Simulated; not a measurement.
# 1T-VS₂ monolayer: how its atoms lie

1T-VS₂ monolayer; a = 3.315 Å in the plane. This is the relaxed structure, by PBE+U with D3(BJ) dispersion.

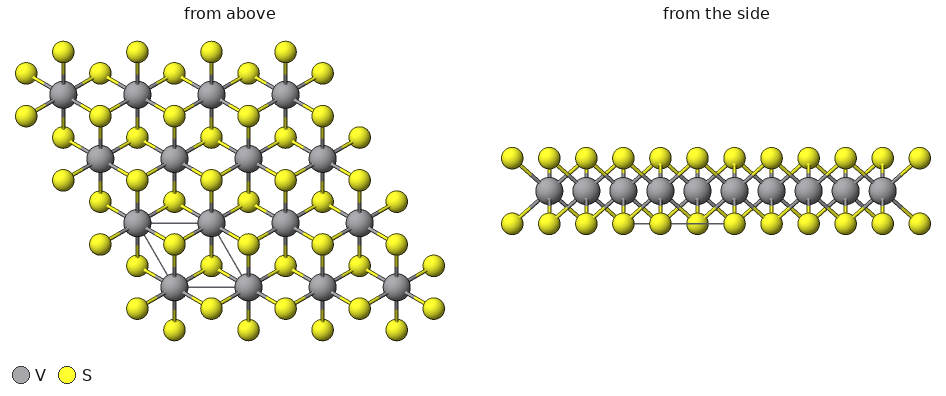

From bottom to top the planes hold S, V, S, and the layer measures 2.94 Å from the lowest to the highest nuclei. Each V has six S neighbours, 2.41 Å away, at the corners of an octahedron. Seen from above, the upper and lower neighbours of V show at different places, turned by about 60°, which tells the octahedron from a prism.

The run (cell relaxation, PBE+U-D3(BJ), spin-polarised, VS2, 3 atoms, k-mesh 12×12×1, cutoff 420 eV) took 5.1 min on 2 threads of Arm Neoverse V2, shared host.
